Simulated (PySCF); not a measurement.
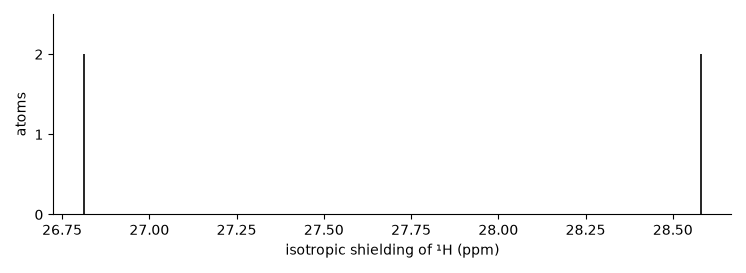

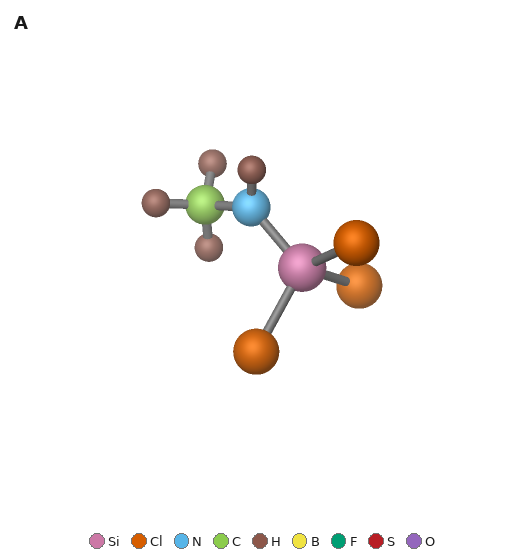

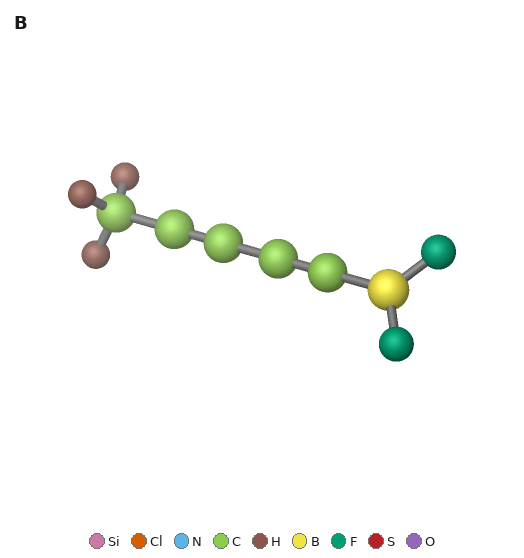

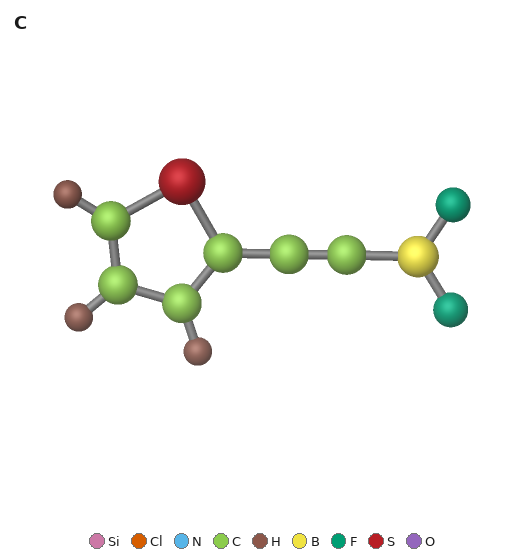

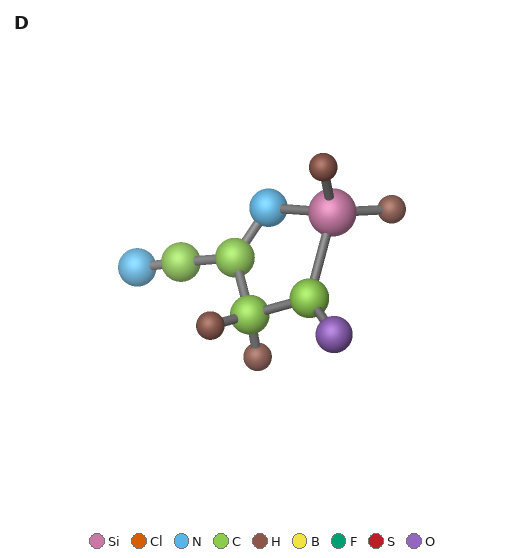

The sticks are computed shieldings of one of the molecules, for one fixed geometry (GFN2-xTB) with near-equal lines merged to their mean. Low shielding means a high chemical shift. Method: GIAO PBE0/pcSseg-1 NMR shielding, non-relativistic, gas phase (PySCF 2.14.0).

Which molecule gives this pattern?

Answer. D, `N#CC1=N[SiH2]C(=O)C1`. Its 4 H atoms give lines at 26.81 (2 atoms), 28.58 (2 atoms) ppm.

The geometry is semi-empirical. Around B, Si such bond lengths and angles can be off by a tenth of an ångström or more and by several degrees, and values that hang on the shape move with them.

Time and hardware: 4 timed runs behind this (PBE0/pcSseg-1 NMR shielding; inputs of 10 to 13 atoms) needed 15 to 30 s of wall time each, on one thread of Intel Xeon 6975P-C or Intel Xeon Platinum 8488C. The hosts were shared with other jobs.
